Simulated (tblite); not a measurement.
# Frequency calculation, with input and output: CH$_{3}$AlBrO

System: CH$_{3}$AlBrO, multiplicity 2.
Method: GFN1-xTB, U-SCC (tblite 0.8.0).

The geometry was optimised with GFN1-xTB.

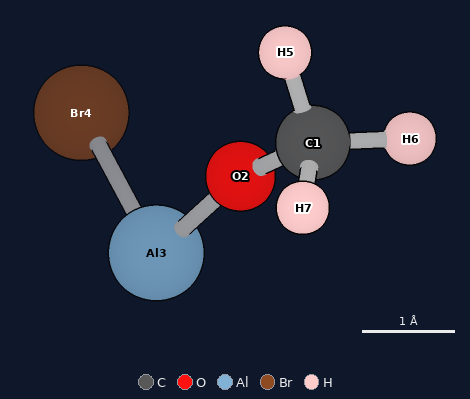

Fig. 1: The structure as given in the input (ball-and-stick view, seen at a tilt; atoms are numbered from 1 in the order of the input). Sticks mark near contacts. Bond lengths as drawn: Al–Br 2.38 Å, Al–O 1.73 Å, C–H 1.10 Å and C–O 1.42 Å.

### Input file (job.py)
```python
# GFN1-xTB harmonic vibrations
import json
import numpy as np
from tblite.interface import Calculator
from tblite.interface import symbols_to_numbers
from ase.data import atomic_masses

symbols = list(map(str, np.loadtxt("geom.xyz", skiprows=2, usecols=0, dtype=str, ndmin=1)))
numbers = np.array(symbols_to_numbers(symbols))
positions = np.loadtxt("geom.xyz", skiprows=2, usecols=(1, 2, 3), ndmin=2) / 0.52917721

calc = Calculator("GFN1-xTB", numbers, positions, charge=0, uhf=1)
calc.set("verbosity", 0)
calc.set("accuracy", 0.01)
calc.add("spin-polarization", 1.0)
wfn = calc.singlepoint()
h = 0.005  # bohr
n = positions.size
H, D = np.zeros((n, n)), np.zeros((n, 3))
for a in range(n):
    g, d = [], []
    for sign in (1, -1):
        x = positions.ravel().copy()
        x[a] += sign * h
        calc.update(x.reshape(-1, 3))
        y = calc.singlepoint()
        g.append(y.get('gradient').ravel())
        d.append(y.get('dipole'))
    H[a], D[a] = (g[0] - g[1]) / (2 * h), (d[0] - d[1]) / (2 * h)
mass = np.repeat(atomic_masses[numbers], 3)
H = (H + H.T) / 2 / np.sqrt(np.outer(mass, mass))
# project out translations and rotations
com = positions - atomic_masses[numbers] @ positions / atomic_masses[numbers].sum()
T = [np.tile(v, len(numbers)) for v in np.eye(3)] + [np.cross(com, v).ravel() for v in np.eye(3)]
U, sv, _ = np.linalg.svd((np.array(T) * np.sqrt(mass)).T)
Q = U[:, (sv > 1e-3 * sv.max()).sum():]
w, V = np.linalg.eigh(Q.T @ H @ Q)
freq = np.sign(w) * np.sqrt(np.abs(w)) * 5140.487
inten = (((Q @ V).T / np.sqrt(mass)) @ D) ** 2
inten = inten.sum(axis=1) * 974.88
print(f"E = {wfn.get('energy'):.8f} Eh, max gradient {np.abs(wfn.get('gradient')).max():.2e} Eh/bohr")
print("mode   frequency/cm^-1   IR/(km/mol)")
for i, (v, s) in enumerate(zip(freq, inten), 1):
    print(f"{i:4d} {v:14.2f} {s:14.3f}")
zpe = freq[freq > 0].sum() / 2 / 219474.63
print(f"imaginary modes: {(freq < -10).sum()}, zero-point energy {zpe:.6f} Eh = {zpe * 2625.4996:.4f} kJ/mol")
out = {k: np.asarray(wfn.get(k)).tolist() for k in ("energy", "gradient", "charges", "dipole", "orbital-energies", "orbital-occupations")}
out.update(symbols=symbols, positions=(positions * 0.529177210903).tolist(), frequencies=freq.tolist(), intensities=inten.tolist(), zpe=zpe)
json.dump(out, open("results.json", "w"))
```

### File geom.xyz
```
7

C     -0.419628     0.606458    -0.849139
O      0.099026    -0.320007     0.094624
Al     0.681076    -1.724739     0.921370
Br     1.314642    -1.155839     3.144832
H      0.048392     1.588912    -0.701574
H     -1.504996     0.718460    -0.729491
H     -0.218511     0.286755    -1.880631
```

Run as:
```bash
python job.py
```

### Output
```
E = -13.69617213 Eh, max gradient 2.49e-05 Eh/bohr
mode   frequency/cm^-1   IR/(km/mol)
   1         -11.17          0.655
   2          84.61          1.994
   3         165.83         38.240
   4         175.04         33.247
   5         376.91         35.787
   6         544.61         96.633
   7        1133.48         93.866
   8        1175.06         39.877
   9        1181.47          1.848
  10        1447.35          0.874
  11        1477.65         10.105
  12        1483.72          5.950
  13        2959.16         58.191
  14        2978.53         41.026
  15        2988.12         44.913
imaginary modes: 1, zero-point energy 0.041398 Eh = 108.6899 kJ/mol
```

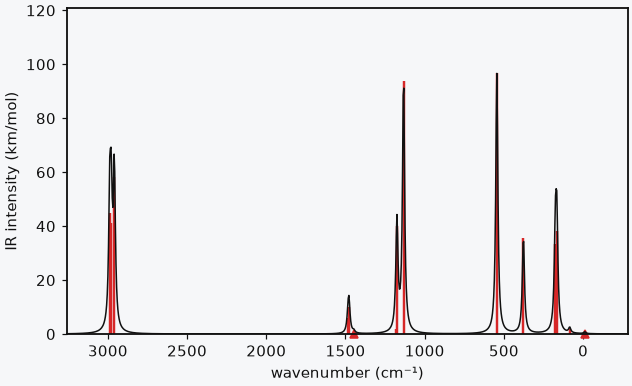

Fig. 2: Harmonic infrared spectrum, unscaled: sticks (degenerate modes added up, dark ones marked on the axis) with a Lorentzian envelope of 16 cm⁻¹ full width, scaled to the tallest stick; imaginary modes are drawn at negative wavenumbers. 15 modes from 11i to 2988 cm⁻¹, 1 imaginary beyond 8i (11i cm⁻¹): not a clean minimum; so soft a mode can be a shallow saddle, an incomplete relaxation or noise of the force constants. The strongest line is at 545 cm⁻¹ (97 km/mol). All modes, in cm⁻¹ (km/mol): 11i (0.7), 85 (2.0), 166 (38), 175 (33), 377 (36), 545 (97), 1133 (94), 1175 (40), 1181 (1.8), 1447 (0.9), 1478 (10.1), 1484 (6.0), 2959 (58), 2979 (41), 2988 (45).

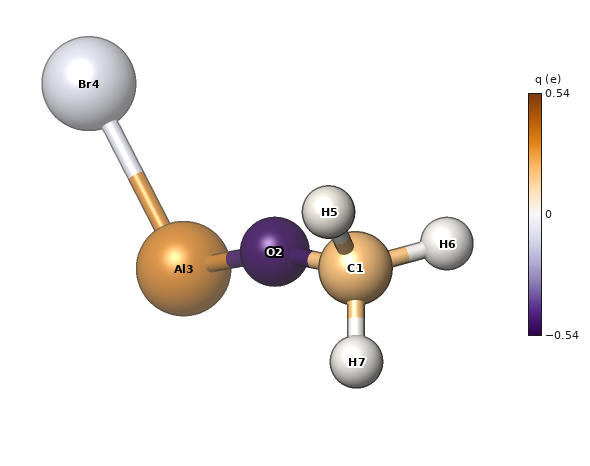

Fig. 3: Mulliken charges, as the colour of each atom (ball-and-stick view, seen at a tilt; atoms are numbered from 1 in the order of the input). By element: C +0.19, O −0.51, Al +0.36, Br −0.08 and H +0.02 e.

### Results in brief

| quantity | value |
| --- | --- |
| outcome | converged |
| total energy | −13.696172 hartree |
| basis functions | 32 |
| largest force | 0.002 eV/Å |
| zero-point energy | 0.041398 hartree |
| dipole moment | 4.04 D |
| wavenumbers, lowest and highest | 11i and 2988 cm⁻¹ |
| hardware | 1 thread of Intel Xeon @ 2.50GHz (Skylake/Cascade Lake), 189 GiB of memory available, shared host |
| wall time | 1.1 s |
| peak memory | 0.067 GiB |
